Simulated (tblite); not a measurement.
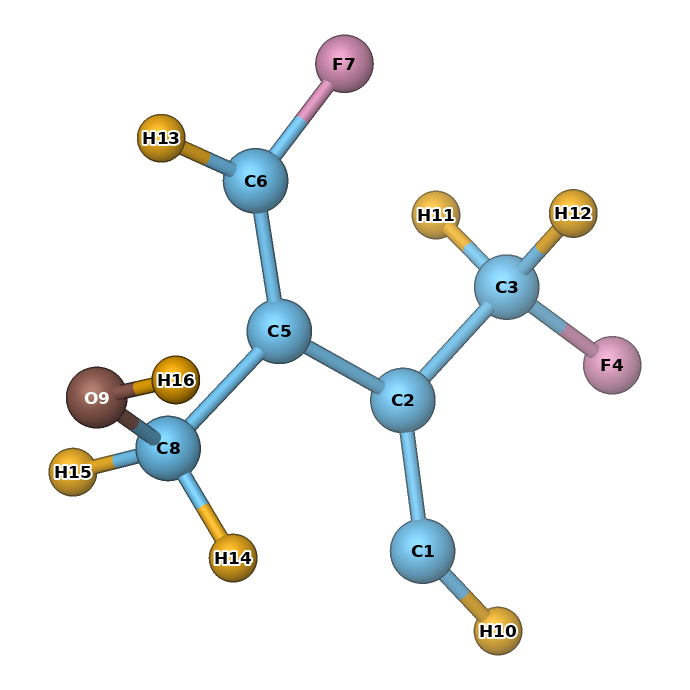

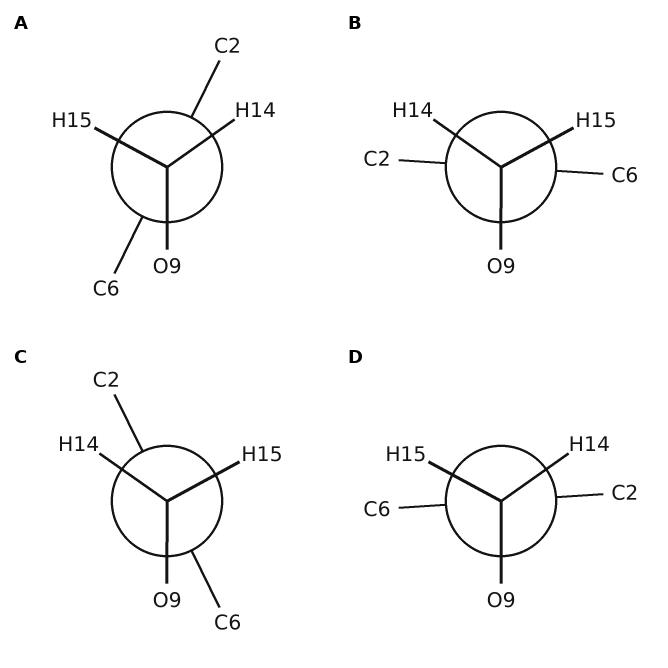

Atoms fade into the background with distance from the viewer. Bonds that would overlap in a projection are set slightly apart. State: neutral, doublet. Computed geometry: GFN2-xTB optimisation. A GFN2-xTB frequency run at this geometry shows a minimum.

### Which Newman projection shows the view along C8–C5, with C8 in front?

C. The torsion angle O9–C8–C5–C2 is 154°, antiperiplanar (anti).

Time and hardware: the GFN2-xTB harmonic vibrations run behind this (16 atoms in its input) needed 0.4 s of wall time on one thread of Arm Neoverse V2, with a peak memory of 0.18 GiB. The host was shared, so the time is rough.
